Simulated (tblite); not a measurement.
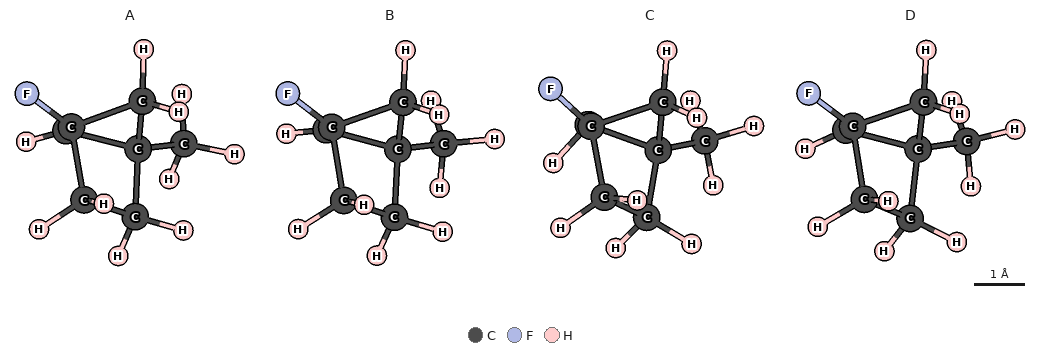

4 geometries from one relaxation of C₇H₁₀F (multiplicity 2), in shuffled order. Style: ball-and-stick. Shown from a free direction.

Method: GFN2-xTB geometry optimisation, gas phase (tblite). 

> Order the frames from highest to lowest energy.

C, D, B, A. They are steps 0, 12, 34, 78, at +0.867 eV, +0.112 eV, +0.019 eV relative to the last. The largest move after the best rigid fit is that of an H atom, 0.61 Å. By element the largest moves are H 0.61 Å, C 0.21 Å, F 0.14 Å. Some distances before and after: C–C 1.496 → 1.554 Å, C–H 1.121 → 1.070 Å, C–F 1.324 → 1.364 Å, C–C 1.507 → 1.544 Å. Bond angles that change, for instance: C–C–H 111.5° → 133.6°, C–C–H 112.8° → 134.3°, C–C–H 106.2° → 113.5°. Groups turn about C–C by about 30°. Over 78 geometry steps the energy falls by 0.867 eV.

The GFN2-xTB geometry optimisation behind this (18 atoms in its input) took 0.47 s of wall time on one thread of Arm Neoverse V1, with a peak memory of 0.18 GiB. The host was shared with other jobs.
